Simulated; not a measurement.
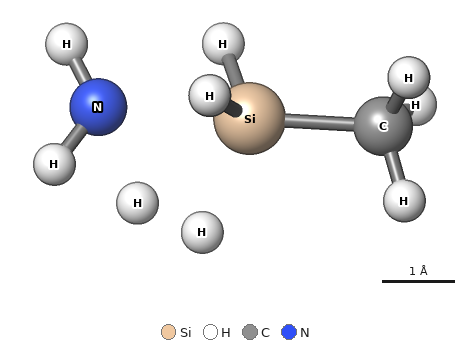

The structure as given in the input (ball-and-stick view, seen on its broad side). Bond lengths as drawn: C–H 1.11 Å, C–Si 1.87 Å, H–N 1.06 Å and H–Si 1.46 Å.

Geometry relaxation, with input and output: CH$_{9}$NSi (part 1 of 2)

CH$_{9}$NSi, computed with RKS B3LYP-D4/6-31G*.

The input holds or restrains some coordinates. It belongs to a series of runs on one base structure; here: pulled along the bonds that form and break, towards end B.

## Log
```
The last accepted step is kept in [file] (removed where the run ends without a failure and the disk answers)
Engine: dft, aarch64-unknown-linux-gnu
Functional definition: B3LYP
  parameter a0 = 0.2
  parameter ax = 0.72
  parameter ac = 0.81
  exchange = (1 - a0 - ax)*slater_x + ax*b88_x + a0*exact_x
  correlation = (1 - ac)*vwn_rpa_c + ac*lyp_c
808 factors; integrals over basis functions are off by at most 7.5e-4 eV
mean field evaluation 1: about -10536.1800 eV, gradient 6.9e1 eV
mean field evaluation 2: about -10497.8508 eV, gradient 1.2e2 eV
mean field evaluation 4: about -10546.3949 eV, gradient 8.9e0 eV
mean field evaluation 8: about -10546.6213 eV, gradient 5.1e-1 eV
mean field evaluation 16: about -10546.6220 eV, gradient 5.8e-5 eV
mean field -10546.62202579 eV, -387.5812106907 hartree, gradient 5.8e-5 eV, S^2 0.000000; 0 other end points of the search recorded, 0 dependent functions left out
the calculation of the forces begins
reference -10546.62223798 eV, -387.5812184885 hartree; 18, 18 occupied and 49, 49 virtual orbitals, 808 factors
relax step   1: F+E_penalty+E_count = -10546.93700533 eV  Δ(F+E_penalty+E_count) = +0.000e0 eV  max|allowed force component| = 2.881e0 eV/Å  E_restraint = 22.60499877 eV  max|allowed force component, restraints' pulls added| = 2.532e1 eV/Å  Δτ_max = 0.0000 Å  (26 SCF iters, accepted)
  distance Si 0 - N 8 = 2.1200 Å
  distance H 11 - H 1 = 0.9938 Å
  distance Si 0 - H 1 = 1.8100 Å
  distance H 11 - N 8 = 1.4964 Å
these checks for a lower state are left out or cut short: starts, cluster_reference, orbital_swaps, neighbouring_geometries, increment
808 factors; integrals over basis functions are off by at most 5.7e-4 eV
mean field -10546.88216040 eV, -387.5907704613 hartree, gradient 4.1e-5 eV, S^2 0.000000; 0 other end points of the search recorded, 0 dependent functions left out
[... from here on the field's lines of each further geometry are left out, up to the last ...]
relax step   2: F+E_penalty+E_count = -10547.17604696 eV  Δ(F+E_penalty+E_count) = -2.390e-1 eV  max|allowed force component| = 3.046e0 eV/Å  E_restraint = 9.00369572 eV  max|allowed force component, restraints' pulls added| = 1.555e1 eV/Å  Δτ_max = 0.1925 Å  (34 SCF iters, accepted)
relax step   3: F+E_penalty+E_count = -10547.87462570 eV  Δ(F+E_penalty+E_count) = -6.986e-1 eV  max|allowed force component| = 2.884e0 eV/Å  E_restraint = 1.86885731 eV  max|allowed force component, restraints' pulls added| = 7.990e0 eV/Å  Δτ_max = 0.1947 Å  (33 SCF iters, accepted)
relax step   4: F+E_penalty+E_count = -10549.24556187 eV  Δ(F+E_penalty+E_count) = -1.371e0 eV  max|allowed force component| = 3.102e0 eV/Å  E_restraint = 0.02588426 eV  max|allowed force component, restraints' pulls added| = 2.647e0 eV/Å  Δτ_max = 0.1947 Å  (28 SCF iters, accepted)
relax step   5: F+E_penalty+E_count = -10550.03391312 eV  Δ(F+E_penalty+E_count) = -7.884e-1 eV  max|allowed force component| = 2.191e0 eV/Å  E_restraint = 0.03152312 eV  max|allowed force component, restraints' pulls added| = 1.003e0 eV/Å  Δτ_max = 0.1908 Å  (28 SCF iters, accepted)
relax step   6: F+E_penalty+E_count = -10550.54882133 eV  Δ(F+E_penalty+E_count) = -5.149e-1 eV  max|allowed force component| = 1.026e0 eV/Å  E_restraint = 0.07747078 eV  max|allowed force component, restraints' pulls added| = 1.251e0 eV/Å  Δτ_max = 0.1979 Å  (27 SCF iters, accepted)
relax step   7: F+E_penalty+E_count = -10550.91651552 eV  Δ(F+E_penalty+E_count) = -3.677e-1 eV  max|allowed force component| = 1.018e0 eV/Å  E_restraint = 0.09244656 eV  max|allowed force component, restraints' pulls added| = 1.688e0 eV/Å  Δτ_max = 0.1998 Å  (26 SCF iters, accepted)
relax step   8: F+E_penalty+E_count = -10551.17430540 eV  Δ(F+E_penalty+E_count) = -2.578e-1 eV  max|allowed force component| = 9.783e-1 eV/Å  E_restraint = 0.08146021 eV  max|allowed force component, restraints' pulls added| = 1.302e0 eV/Å  Δτ_max = 0.2000 Å  (26 SCF iters, accepted)
relax step   9: F+E_penalty+E_count = -10551.36768933 eV  Δ(F+E_penalty+E_count) = -1.934e-1 eV  max|allowed force component| = 1.306e0 eV/Å  E_restraint = 0.07740561 eV  max|allowed force component, restraints' pulls added| = 6.201e-1 eV/Å  Δτ_max = 0.1938 Å  (25 SCF iters, accepted)
relax step  10: F+E_penalty+E_count = -10551.44345897 eV  Δ(F+E_penalty+E_count) = -7.577e-2 eV  max|allowed force component| = 1.402e0 eV/Å  E_restraint = 0.06741855 eV  max|allowed force component, restraints' pulls added| = 2.619e-1 eV/Å  Δτ_max = 0.1999 Å  (26 SCF iters, accepted)
relax step  11: F+E_penalty+E_count = -10551.46994721 eV  Δ(F+E_penalty+E_count) = -2.649e-2 eV  max|allowed force component| = 1.436e0 eV/Å  E_restraint = 0.06556902 eV  max|allowed force component, restraints' pulls added| = 4.062e-1 eV/Å  Δτ_max = 0.1997 Å  (25 SCF iters, accepted)
relax step  12: F+E_penalty+E_count = -10551.50004035 eV  Δ(F+E_penalty+E_count) = -3.009e-2 eV  max|allowed force component| = 1.152e0 eV/Å  E_restraint = 0.08728422 eV  max|allowed force component, restraints' pulls added| = 9.774e-1 eV/Å  Δτ_max = 0.1847 Å  (23 SCF iters, accepted)
relax step  13: F+E_penalty+E_count = -10551.51574628 eV  Δ(F+E_penalty+E_count) = -1.571e-2 eV  max|allowed force component| = 1.133e0 eV/Å  E_restraint = 0.08172132 eV  max|allowed force component, restraints' pulls added| = 5.376e-1 eV/Å  Δτ_max = 0.1607 Å  (23 SCF iters, accepted)
relax step  14: F+E_penalty+E_count = -10551.54588378 eV  Δ(F+E_penalty+E_count) = -3.014e-2 eV  max|allowed force component| = 1.021e0 eV/Å  E_restraint = 0.08909346 eV  max|allowed force component, restraints' pulls added| = 6.458e-1 eV/Å  Δτ_max = 0.1963 Å  (22 SCF iters, accepted)
relax step  15: F+E_penalty+E_count = -10551.56616901 eV  Δ(F+E_penalty+E_count) = -2.029e-2 eV  max|allowed force component| = 1.149e0 eV/Å  E_restraint = 0.06472101 eV  max|allowed force component, restraints' pulls added| = 2.415e-1 eV/Å  Δτ_max = 0.1998 Å  (22 SCF iters, accepted)
relax step  16: F+E_penalty+E_count = -10551.60730298 eV  Δ(F+E_penalty+E_count) = -4.113e-2 eV  max|allowed force component| = 9.082e-1 eV/Å  E_restraint = 0.11744557 eV  max|allowed force component, restraints' pulls added| = 1.561e0 eV/Å  Δτ_max = 0.1978 Å  (23 SCF iters, rejected (line search))
relax step  17: F+E_penalty+E_count = -10551.57921676 eV  Δ(F+E_penalty+E_count) = -1.305e-2 eV  max|allowed force component| = 1.153e0 eV/Å  E_restraint = 0.06144591 eV  max|allowed force component, restraints' pulls added| = 1.519e-1 eV/Å  Δτ_max = 0.0988 Å  (23 SCF iters, accepted)
relax step  18: F+E_penalty+E_count = -10551.59541000 eV  Δ(F+E_penalty+E_count) = -1.619e-2 eV  max|allowed force component| = 9.328e-1 eV/Å  E_restraint = 0.07077094 eV  max|allowed force component, restraints' pulls added| = 6.211e-1 eV/Å  Δτ_max = 0.0975 Å  (23 SCF iters, accepted)
relax step  19: F+E_penalty+E_count = -10551.61840528 eV  Δ(F+E_penalty+E_count) = -2.300e-2 eV  max|allowed force component| = 1.107e0 eV/Å  E_restraint = 0.06271971 eV  max|allowed force component, restraints' pulls added| = 3.223e-1 eV/Å  Δτ_max = 0.1498 Å  (26 SCF iters, accepted)
relax step  20: F+E_penalty+E_count = -10551.66047781 eV  Δ(F+E_penalty+E_count) = -4.207e-2 eV  max|allowed force component| = 7.891e-1 eV/Å  E_restraint = 0.09273228 eV  max|allowed force component, restraints' pulls added| = 1.154e0 eV/Å  Δτ_max = 0.1944 Å  (26 SCF iters, accepted)
relax step  21: F+E_penalty+E_count = -10551.68516588 eV  Δ(F+E_penalty+E_count) = -2.469e-2 eV  max|allowed force component| = 8.600e-1 eV/Å  E_restraint = 0.07629680 eV  max|allowed force component, restraints' pulls added| = 1.082e0 eV/Å  Δτ_max = 0.1248 Å  (24 SCF iters, accepted)
relax step  22: F+E_penalty+E_count = -10551.67991797 eV  Δ(F+E_penalty+E_count) = +5.248e-3 eV  max|allowed force component| = 1.376e0 eV/Å  E_restraint = 0.04407023 eV  max|allowed force component, restraints' pulls added| = 1.774e-1 eV/Å  Δτ_max = 0.1145 Å  (23 SCF iters, accepted)
the calculation of the forces begins
reference -10551.37501888 eV, -387.7558799652 hartree; 18, 18 occupied and 49, 49 virtual orbitals, 808 factors
relax step  23: F+E_penalty+E_count = -10551.68751373 eV  Δ(F+E_penalty+E_count) = -7.596e-3 eV  max|allowed force component| = 1.318e0 eV/Å  E_restraint = 0.04857374 eV  max|allowed force component, restraints' pulls added| = 2.826e-2 eV/Å  Δτ_max = 0.0564 Å  (23 SCF iters, accepted)
  distance Si 0 - N 8 = 1.7925 Å
  distance H 11 - H 1 = 0.7077 Å
  distance Si 0 - H 1 = 2.6714 Å
  distance H 11 - N 8 = 2.2687 Å
808 factors; integrals over basis functions are off by at most 9.3e-4 eV
mean field evaluation 160: about -10551.3680 eV, gradient 5.4e-1 eV
```

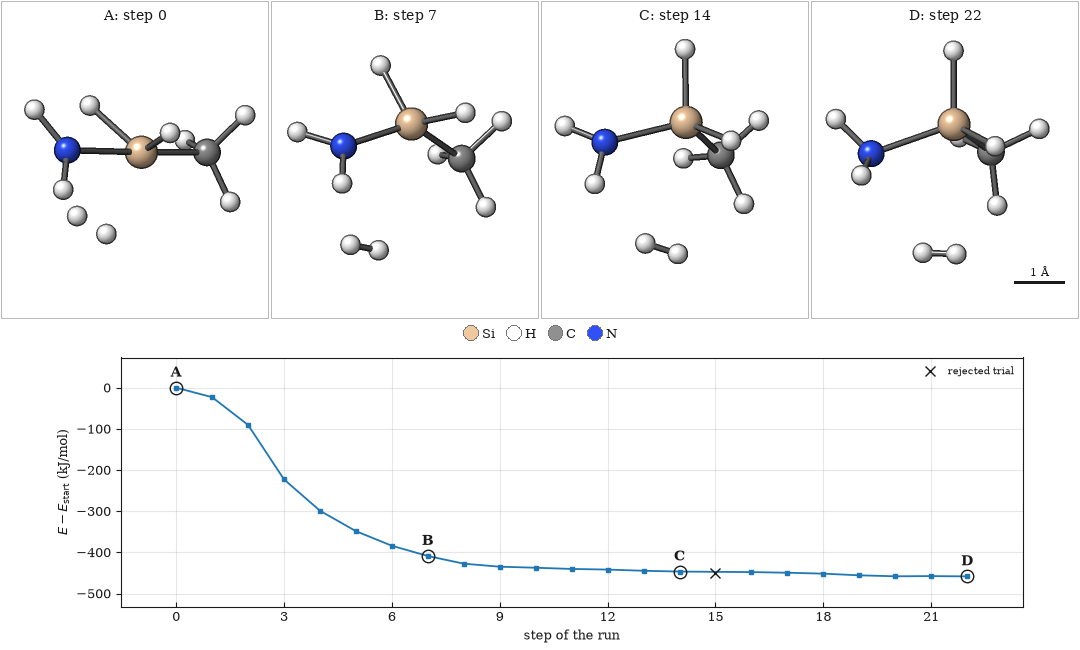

Frames of the restrained relaxation (ball-and-stick view, seen at a tilt) above the curves, on which the letters mark them (the first geometry is step 0 here and step 1 in the log).

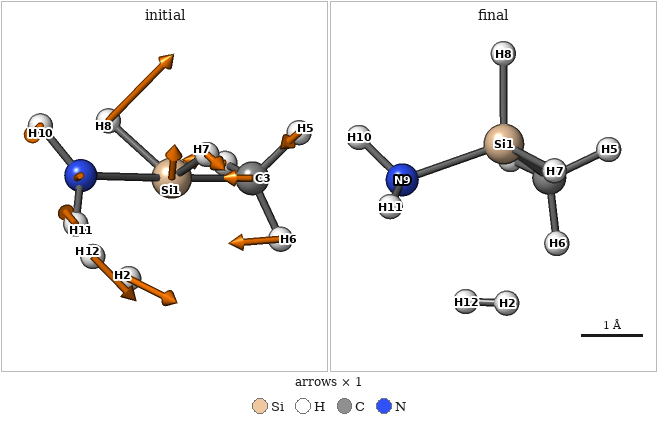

Before (left) and after (right) the restrained relaxation, at one scale (ball-and-stick view, seen at a tilt). The orange arrows give the displacements, at true length. After 22 geometry steps the energy has fallen by 458.4 kJ/mol. The largest force component goes from 2.9 to 1.3 eV/Å. The line search rejected the trial step at point 15 (counted from 0) and went back. H8 moves most after the best rigid fit: 1.76 Å. By element the largest moves are H 1.76 Å, N 0.85 Å, Si 0.72 Å, C 0.55 Å. Among the contacts that change: Si1–N9 2.120 → 1.792 Å, H2–H12 0.994 → 0.708 Å, N9–H11 1.060 → 1.014 Å, N9–H10 1.060 → 1.016 Å. New bonds form: H2–H12 (0.99 → 0.71 Å). Among the angles that change: C3–Si1–N9 178.9° → 112.2°, H7–Si1–N9 70.0° → 109.8°, H8–Si1–N9 70.0° → 108.9°. (Atoms are counted from 1 in the order of the input.)

```
mean field -10551.37480062 eV, -387.7558719439 hartree, gradient 6.1e-5 eV, S^2 0.000000; 1 other end points of the search recorded, 0 dependent functions left out
the calculation of the forces begins
reference -10551.37501888 eV, -387.7558799652 hartree; 18, 18 occupied and 49, 49 virtual orbitals, 808 factors
Total energy: -10551.68773199 eV, -387.7673719600 hartree
Atom 0 at    -0.457235     0.162796    -0.523996 Å, force    -0.550252    -0.466667     0.267136 eV/Å
Atom 1 at     0.086831     1.346170     1.808395 Å, force     0.693382     1.318478    -0.253350 eV/Å
Atom 2 at     1.335099    -0.373550    -0.360839 Å, force     0.008616    -0.013223     0.011062 eV/Å
Atom 3 at     1.404473    -1.467578    -0.346215 Å, force     0.008108     0.003013    -0.005671 eV/Å
Atom 4 at     1.918909    -0.012885    -1.216462 Å, force     0.004662    -0.001244    -0.000012 eV/Å
Atom 5 at     1.798870     0.002844     0.555637 Å, force    -0.000250    -0.003636     0.001514 eV/Å
Atom 6 at    -0.573595     1.645361    -0.499527 Å, force    -0.006994     0.006537     0.003124 eV/Å
Atom 7 at    -0.945631    -0.301251    -1.858129 Å, force    -0.001556     0.000109    -0.015677 eV/Å
Atom 8 at    -1.494975    -0.548005     0.753019 Å, force     0.314800     0.168915    -0.713854 eV/Å
Atom 9 at    -2.061311    -1.332840     0.443983 Å, force     0.011359    -0.009098     0.001580 eV/Å
Atom 10 at    -2.098998     0.106539     1.238173 Å, force    -0.016598     0.010599    -0.000154 eV/Å
Atom 11 at    -0.220138     0.772401     2.086561 Å, force    -0.465277    -1.013783     0.704301 eV/Å
Dipole moment:    -0.142437    -0.039597     0.007565 e Å
```

## Trajectory as extended XYZ (Å, eV, eV/Å), 18 of the 23 frames kept, from step=1 to step=23
```
12
Properties=species:S:1:pos:R:3:forces:R:3 step=1 energy=-10546.93700
Si    0.0000    0.0000    0.0000   -2.4616   0.5483  -0.3241
H     0.0000    0.0000    1.8100    0.6402   0.2210  -0.5409
C     1.7634    0.0000   -0.6227    0.9589  -0.1319   0.7962
H     2.1111   -1.0463   -0.7509    0.0312   0.5121   0.0785
H     1.8119    0.5276   -1.5981   -0.1217  -0.1910   0.4596
H     2.4154    0.5187    0.1108    0.0950  -0.2115  -0.5412
H    -0.6877    1.1914   -0.4862    1.1919   1.0041  -0.7159
H    -0.6877   -1.1914   -0.4862    0.8091  -0.9972  -0.4262
N    -2.0118    0.0000    0.6685   -0.1220   0.7139   2.8806
H    -2.7319   -0.6071    0.1822    0.7323   0.6483   1.7924
H    -2.2977    0.6071    1.4890   -1.4733  -0.1449  -1.9247
H    -0.9927    0.0000    1.7642   -0.2800  -1.9714  -1.5343
12
Properties=species:S:1:pos:R:3:forces:R:3 step=2 energy=-10547.17605
Si   -0.0871    0.0057   -0.1438   -3.0455   0.1945  -0.0067
H    -0.0335    0.0029    1.9986    0.3346   0.1822   0.4871
C     1.7598   -0.0008   -0.6171    0.3865  -0.2987   1.2128
H     2.1117   -1.0413   -0.7495   -0.0176   0.3932   0.0946
H     1.8128    0.5247   -1.5921   -0.2160  -0.1210   0.4030
H     2.4154    0.5172    0.1071   -0.0039  -0.1321  -0.3877
H    -0.6844    1.2232   -0.5083    0.7852   1.9667  -1.2637
H    -0.6889   -1.2204   -0.5032    0.4460  -1.7292  -1.2739
N    -2.0302    0.0294    0.5755    0.4420   0.9732   2.1966
H    -2.7374   -0.6126    0.1923    0.2809   0.1984   0.7960
H    -2.3114    0.5983    1.4503   -0.3554  -1.0005  -2.0958
H    -0.8346   -0.0263    1.8708    0.9634  -0.6269  -0.1625
12
Properties=species:S:1:pos:R:3:forces:R:3 step=4 energy=-10549.24556
Si   -0.3288    0.0264   -0.3037   -1.1173   0.2177  -0.0803
H     0.0426    0.0017    2.3195    3.1021   0.2007   1.1728
C     1.6839   -0.0197   -0.5643   -0.5602  -0.0815   0.2233
H     2.0887   -1.0306   -0.7295   -0.2548   0.0653   0.2319
H     1.7801    0.5064   -1.5451   -0.3219  -0.1637   0.4286
H     2.3714    0.5096    0.1118   -0.3414  -0.0133   0.1129
H    -0.6197    1.4191   -0.6523    0.8316   0.5701  -0.9354
H    -0.6889   -1.3538   -0.6931    0.2815  -0.1350  -1.2047
N    -2.0329    0.0989    0.4192    0.0222  -0.2280   1.2601
H    -2.6888   -0.6769    0.2491    0.7685  -0.0243   0.4443
H    -2.3035    0.5569    1.3185    0.1812  -0.1543  -1.1783
H    -0.6119   -0.0378    2.1503   -2.5914  -0.2538  -0.4752
12
Properties=species:S:1:pos:R:3:forces:R:3 step=5 energy=-10550.03391
Si   -0.3833    0.0491   -0.3221   -0.6660   0.0721  -0.6465
H     0.1040    0.0083    2.3212    2.1912   0.2321   0.7506
C     1.6201   -0.0276   -0.5182   -0.3720  -0.0415   0.3844
H     2.0323   -1.0345   -0.6785   -0.2705   0.0011   0.2619
H     1.7213    0.4927   -1.4952   -0.2965  -0.1131   0.2647
H     2.3043    0.5095    0.1533   -0.3053  -0.0036   0.1544
H    -0.5138    1.4645   -0.7863    0.1853  -0.1026  -0.4777
H    -0.6567   -1.3240   -0.8787    0.0035   0.4528  -0.7409
N    -2.0176    0.0668    0.4610    0.6628  -0.2735   0.2790
H    -2.6237   -0.7462    0.3511    0.4815  -0.0631   0.2524
H    -2.3179    0.6082    1.2723    0.1245   0.1011  -0.3760
H    -0.5766   -0.0669    2.2007   -1.7385  -0.2616  -0.1062
```

The B3LYP-D4/6-31G* relaxation behind this (12 atoms in its input) took 73 s of wall time on one thread of Arm Neoverse V1, with a peak memory of 0.14 GiB. The command was `dft run input.yaml --threads 1 --pin off --max-ram 2048MiB --backend cpu --events-out ev --progress --plain --runs-dir out`. The host was shared, so the time is rough. The program was a development build.
